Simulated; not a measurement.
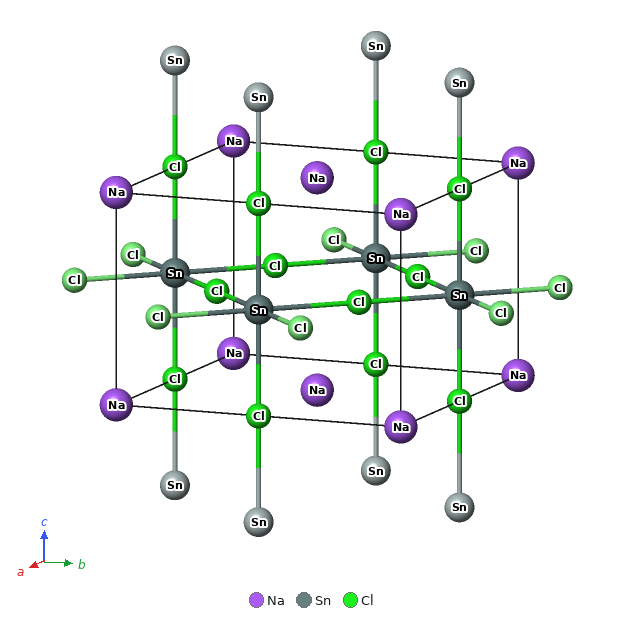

Ball-and-stick model, viewed slightly off an axis. The box is the conventional unit cell; atoms on or close to its faces, edges and corners are drawn wherever they repeat. Atoms just outside the outline that bond to atoms inside are added, in fainter colours.

NaSnCl₃, space group Cmmm (No. 65), a = 7.740 Å, b = 7.896 Å, c = 5.528 Å, α = 90.00°, β = 90.00°, γ = 90.00°. Provenance: a structure type filled with these elements by a generator (whether the compound takes this form wasn't checked). The cell was then strained or its atoms displaced on purpose. It went into a calculation with the program.

This one geometry was computed with an electronic-structure code (DFT, plane waves, PAW) at three levels of theory: PBE, HSE06 and r2SCAN. It was relaxed with r2SCAN and then strained.

How does the band gap change with the level of theory?

Answer. PBE: a gap of 0.62 eV, indirect; r2SCAN: a gap of 0.91 eV, direct; HSE06: a gap of 1.18 eV, indirect.

Collect the results in a table.

Answer.
| level | cutoff (eV) | k-mesh of the run's cell | gap (eV) | pressure (GPa) |
| --- | --- | --- | --- | --- |
| PBE | 420 | 6×6×6 | 0.62 | 0.4 |
| HSE06 | 420 | 4×4×4 | 1.18 | 0.3 |
| r2SCAN | 500 | 6×6×6 | 0.91 | -0.1 |

Gaps are taken on the k-mesh, the band path or extra points of each run.

Wall time of the runs with 5 atoms in the input: PBE single point, 16 s; r2SCAN single point, 40 s; HSE06 single point, 6.2 min. They ran on 2 threads (processor not recorded). This isn't a like-for-like benchmark. The program was a development build.
